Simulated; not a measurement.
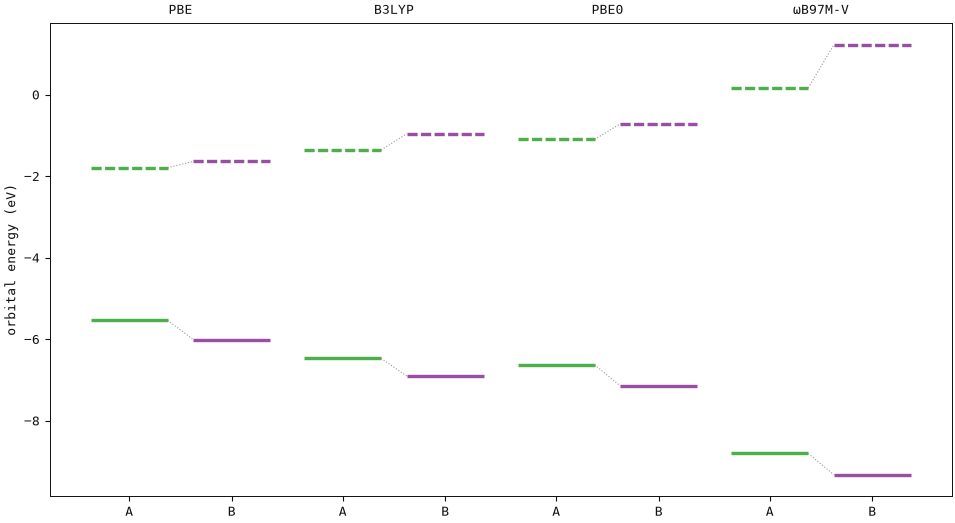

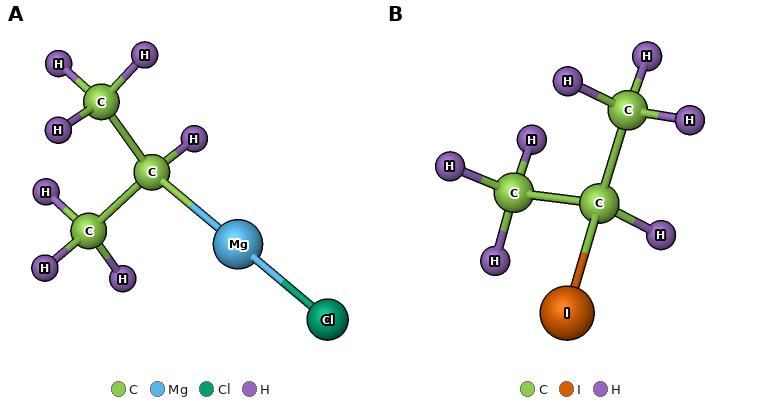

One change: A, C₃H₇ClMg (SMILES C[CH](C)[Mg][Cl]), becomes B, C₃H₇I (SMILES CC(C)I). MgCl (bound through Mg) on C is replaced by I. HOMO (solid) and LUMO (dashed) computed in def2-TZVPP at PBE0-D4/def2-TZVP geometries, both minima by their frequencies, gas phase. Empty levels above zero depend strongly on the basis.

**What does the change do to HOMO and LUMO?**

PBE: the HOMO falls by 0.47 eV, the LUMO rises by 0.15 eV, and the separation goes from 3.75 to 4.37 eV. B3LYP: the HOMO falls by 0.44 eV, the LUMO rises by 0.40 eV, and the separation goes from 5.11 to 5.95 eV. PBE0: the HOMO falls by 0.52 eV, the LUMO rises by 0.38 eV, and the separation goes from 5.53 to 6.43 eV. ωB97M-V: the HOMO falls by 0.52 eV, the LUMO rises by 1.06 eV, and the separation goes from 8.97 to 10.55 eV.

**Do the functionals agree on the effect?**

They agree on the direction for both levels; the HOMO shift lies between −0.52 and −0.44 eV and the LUMO shift between 0.15 and 1.06 eV, while the separations themselves differ by up to 6.2 eV between functionals.

Known limits of this run: core potentials past krypton; spin-orbit coupling is left out, and with I it can shift these values; one conformer of each flexible molecule.
